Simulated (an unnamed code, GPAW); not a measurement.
## Li chain with one Cl atom in line: current against bias, fitted and tested on a withheld row

System: Li chain with one Cl atom in line, 12 Li and 1 Cl in the cell. Cell as run: a = 9.000, b = 9.000, c = 36.948 Å, angles 90.0, 90.0, 90.0°, 13 atoms.

Method: unnamed-code plane waves; relaxation of the junction with the lead ends held; GPAW LCAO, PAW setups; Landauer transmission from Green's functions with principal layers (ASE), zero bias (GPAW 26.7.0). Settings shared by all rows: DZP basis, PBE, grid spacing 0.2 Å, smearing width 0.1 eV, energies (-2, 2, 0.025) eV, broadening 0.0001 eV, 1×1×2 SCF mesh, 13 k-points along the leads, period 8.85 Å, temperature 300 K. The run had no spin polarisation, so a magnetic state, which chains and small molecules with open shells often have, wasn't tested. The currents use the zero-bias T(E) throughout, which holds only while the bias is small against the distance to the nearest feature.

Current through one cell, from the zero-bias transmission. not self-consistent under bias; the bias window is split evenly.

Results; the value marked ? is withheld:

| bias (V) | current (μA) |
| --- | --- |
| 0.1 | 0.0236 |
| 0.2 | 0.0473 |
| 0.5 | 0.1188 |
| 1 | ? |
| 1.5 | 0.3249 |
| 2 | 0.4945 |

Q: Choose a law, fit it, and give the withheld current (bias = 1 V).

**Law.** With a transmission fixed at zero bias and a window split evenly, the current is odd in the bias: the first term is the conductance and the next ones follow the change of the transmission across the window. In symbols, I = c1 V + c3 V³ + c5 V⁵, with current in μA.

**Fit.** Least squares on 5 rows gives c1 = 0.242864, c3 = -0.028059 and c5 = 0.0072884.

| bias (V) | computed | fit | computed − fit |
| --- | --- | --- | --- |
| 0.1 | 0.0236 | 0.02426 | -0.00066 |
| 0.2 | 0.0473 | 0.04835 | -0.00105 |
| 0.5 | 0.1188 | 0.11815 | 0.00065 |
| 1.5 | 0.3249 | 0.32494 | -0.00004 |
| 2 | 0.4945 | 0.49448 | 0.00002 |

In this fit the linear term is a conductance of 0.00313 G₀ (G₀ = 77.48 μS).

**Prediction.** At bias = 1 V the law predicts 0.22209 μA. The computed value is 0.2241 μA, 0.00201 above the prediction (0.9 % of it). The row lies between fitted rows, so this is an interpolation. The miss is 3.2 times the rms residual of the fit, 0.00063.

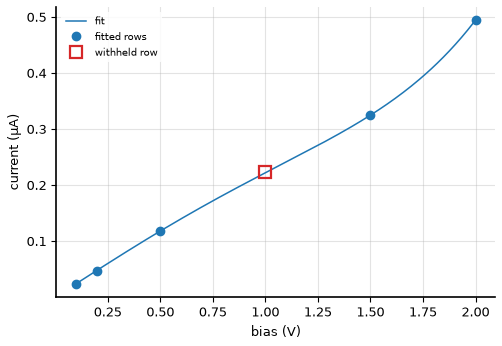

The rows, the fitted law and the withheld row.

Run time: 40 s on 1 thread of Arm Neoverse V2, shared host (GPAW, transmission, PBE, LCAO, Li12Cl, 13 atoms, k-mesh 1×1×2, basis dzp, transverse mesh 1×1).

[Hosts, paths, dates, database ids (printed as entryN), source tags and the programs' standing remarks are cut or masked in the printed files.]
